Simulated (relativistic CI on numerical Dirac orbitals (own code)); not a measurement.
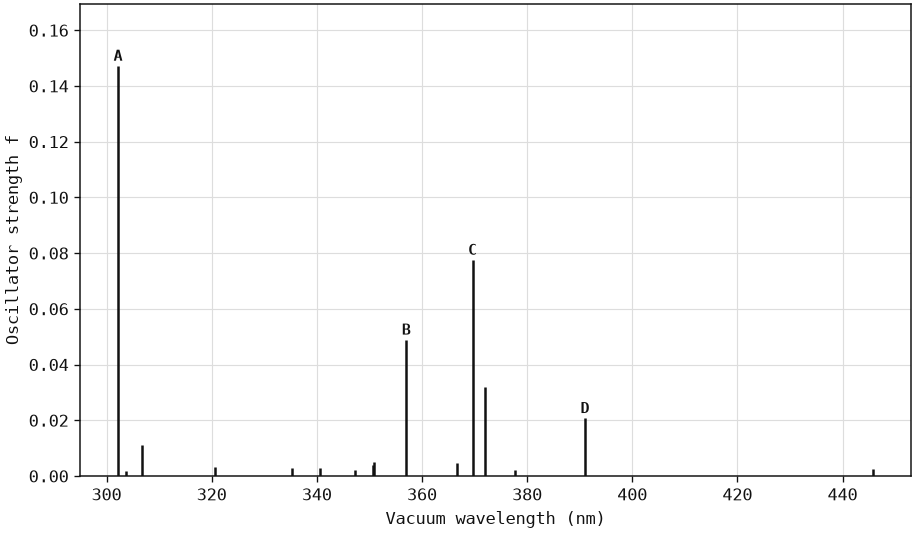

Computed spectrum: absorption lines from the lowest level (oscillator strengths f) of an atom or ion with 97 electrons. Computed by relativistic CI on Dirac orbitals, KLI exchange-only orbitals, Breit term, model QED, valence Slater integrals scaled by 0.85, configurations tied to the tabulated ionisation limit.

> Which ion is it, and what are the lettered lines?

Cf⁺. A: 5f¹⁰ 7p J = 19/2 (odd, mixed, level 287) ← 5f¹⁰ 7s ⁶I₁₇/₂, 302.2 nm, f = 0.15; B: 5f¹⁰ 7p J = 17/2 (odd, mixed, level 162) ← 5f¹⁰ 7s ⁶I₁₇/₂, 357.0 nm, f = 0.049; C: 5f¹⁰ 7p J = 15/2 (odd, mixed, level 150) ← 5f¹⁰ 7s ⁶I₁₇/₂, 369.6 nm, f = 0.078; D: 5f⁹ 7s 6d J = 15/2 (odd, mixed, level 127) ← 5f¹⁰ 7s ⁶I₁₇/₂, 391.0 nm, f = 0.021.

Caveat: configurations built on the next ion are tied to the tabulated ionisation energy, low ones can still be off by several thousand cm⁻¹ and the others by 10000 or more; rates and lifetimes follow the computed energies and can be off by orders of magnitude; one shift a configuration: terms inside it, and wavelengths, can be off by thousands of cm⁻¹; the fine structure of a weakly bound d or f electron outside closed shells is too small or inverted; only a limited list of configurations is included, so lower levels can be missing; only lines among the lowest 300 of 9638 levels are drawn, so those from 5f¹⁰ 7s, 5f⁹ 7s 6d, 5f¹⁰ 6d and 5f⁹ 7s² are incomplete.

Run time: the calculation behind this took 28 s of wall time on one thread (processor not recorded).
